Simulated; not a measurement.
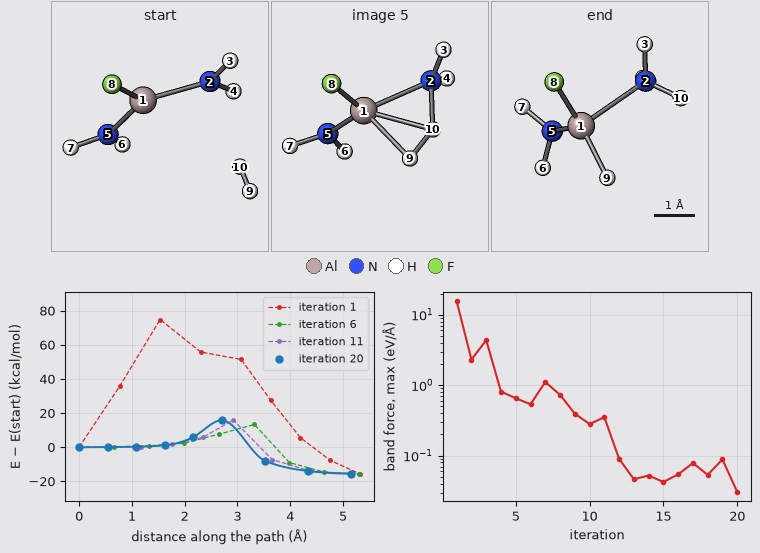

A nudged-elastic-band calculation for AlN$_{2}$H$_{6}$F, made up at the start of AlN₂H₄F and H2. Images are numbered from 0 (start) to 8 (end). The plot follows the band through its iterations. A ball-and-stick model, seen at a tilt.

Theory: RKS PBE-D4/6-31G*. Set-up: 7 movable images; climbing image; force threshold 0.05 eV/Å; iteration limit 60; starting path through a guess of the saddle point.

Q: Did the band converge, and can the barrier be trusted?

A: The result is final at these settings. The band converged in 20 iterations. The largest component of the band force went from 16 to 0.031 eV/Å. The climbing image converged on the top of the path. Its vibrational analysis gives one imaginary mode (1108i cm⁻¹), as a transition state must have. The first iteration put the highest image at 74.9 kcal/mol. The energy climbs by 15.8 kcal/mol to image 5 and then falls by 31.3 kcal/mol, so the end point sits at −15.5 kcal/mol.

Limits of the set-up: the start holds two separate molecules, 2.6 Å apart at their closest, whose relative position is a soft coordinate.

The run took 5.2 min on 1 thread of Arm Neoverse V1 (shared host), peak memory 0.12 GiB.
